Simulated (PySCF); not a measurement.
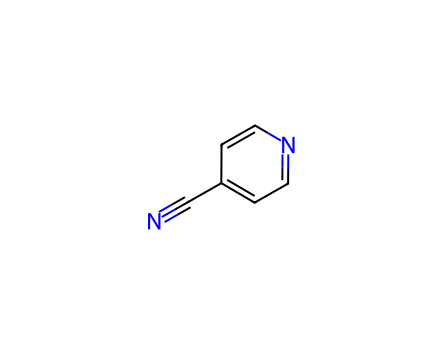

Figure made from data computed with PySCF.

Skeletal drawing of a molecule.

Question: Write the SMILES.

Answer: N#Cc1ccncc1

Question: Give the formula, hydrogens included.

Answer: C6H4N2.

Question: An optimisation with PBE0-D3(BJ)/def2-SVP gave a structure of which point group?

Answer: C2v.

Timing: the PBE0-D3(BJ)/def2-SVP geometry optimisation behind this (12 atoms in its input) needed 20 s (wall time) on one thread (processor not recorded).
